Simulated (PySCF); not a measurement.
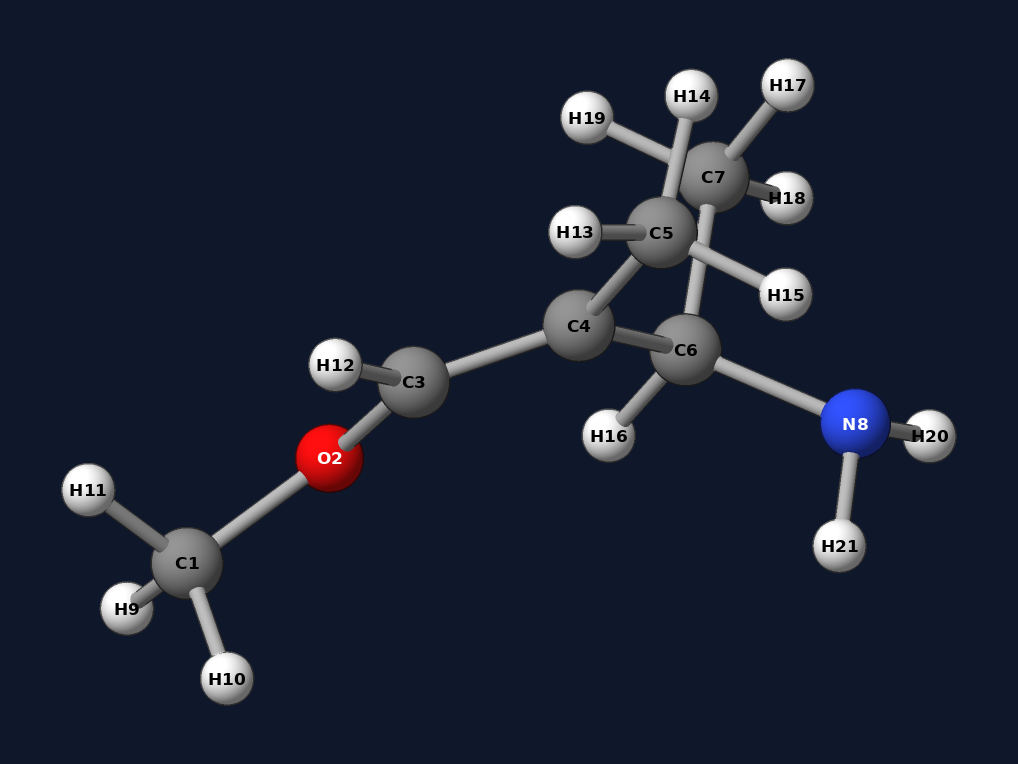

The questions are on Hirshfeld charges. The geometry was computed by an optimisation with PBE0-D3(BJ)/def2-SVP. No frequency run is at hand to confirm it as a minimum. Level of theory: PBE0/pcSseg-1 in cyclohexane (IEF-PCM) (PySCF 2.14.0).

Give the Hirshfeld charges atom by atom.

| atom | value (e) |
| --- | --- |
| C1 | −0.03 |
| O2 | −0.11 |
| C3 | 0.00 |
| C4 | −0.03 |
| C5 | −0.12 |
| C6 | 0.01 |
| C7 | −0.12 |
| N8 | −0.23 |
| H9 | 0.05 |
| H10 | 0.04 |
| H11 | 0.04 |
| H12 | 0.04 |
| H13 | 0.04 |
| H14 | 0.04 |
| H15 | 0.03 |
| H16 | 0.02 |
| H17 | 0.04 |
| H18 | 0.04 |
| H19 | 0.04 |
| H20 | 0.11 |
| H21 | 0.11 |

Cost: the PBE0/pcSseg-1 NMR shielding run behind this (21 atoms in its input) took 52 s (wall time) on one thread (processor not recorded).
